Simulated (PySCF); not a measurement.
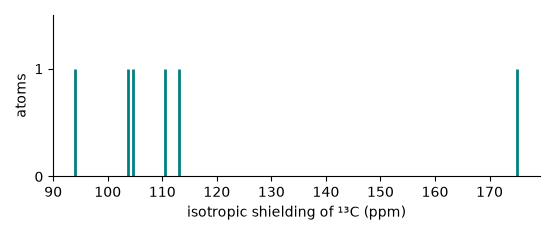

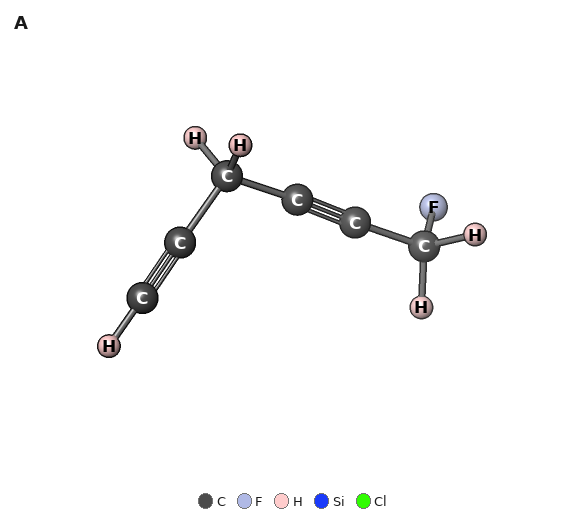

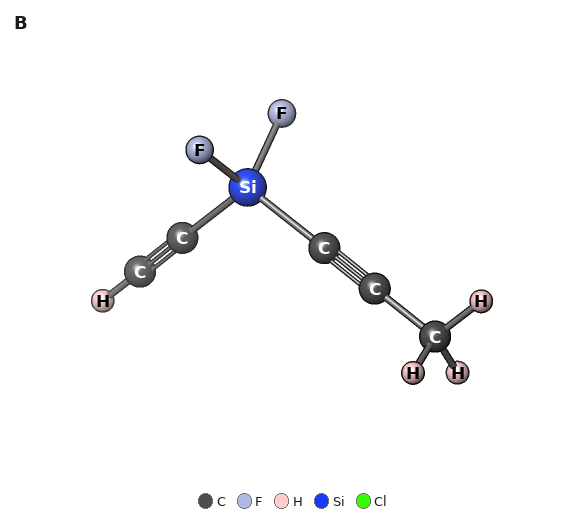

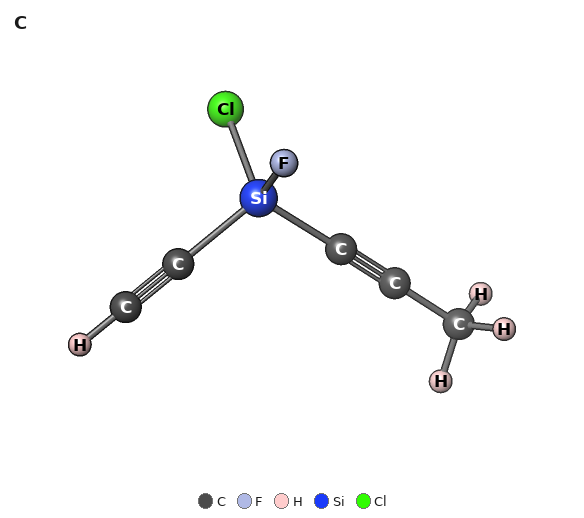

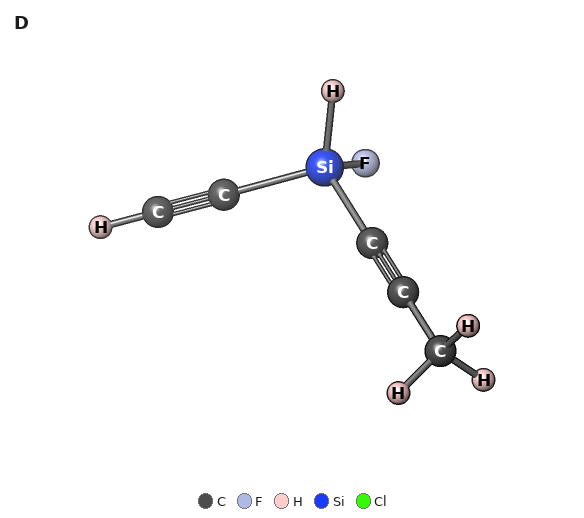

The sticks are computed shieldings of one of the molecules, for one fixed geometry (GFN2-xTB) with near-equal lines merged to their mean. Low shielding means a high chemical shift. Method: GIAO PBE0/pcSseg-1 NMR shielding, non-relativistic, gas phase (PySCF 2.14.0).

**Which molecule gives this pattern?**

A, `C#CCC#CCF`. Its 6 C atoms give lines at 94.0, 103.7, 104.6, 110.6, 113.1, 175.1 ppm.

The geometry is semi-empirical. Around Si such bond lengths and angles can be off by a tenth of an ångström or more and by several degrees, and values that hang on the shape move with them.

Time and hardware: 4 timed runs behind this (PBE0/pcSseg-1 NMR shielding; inputs of 12 atoms) took 34 to 46 s of wall time each, on one thread of Arm Neoverse N1. The hosts were shared with other jobs, which can slow a run.
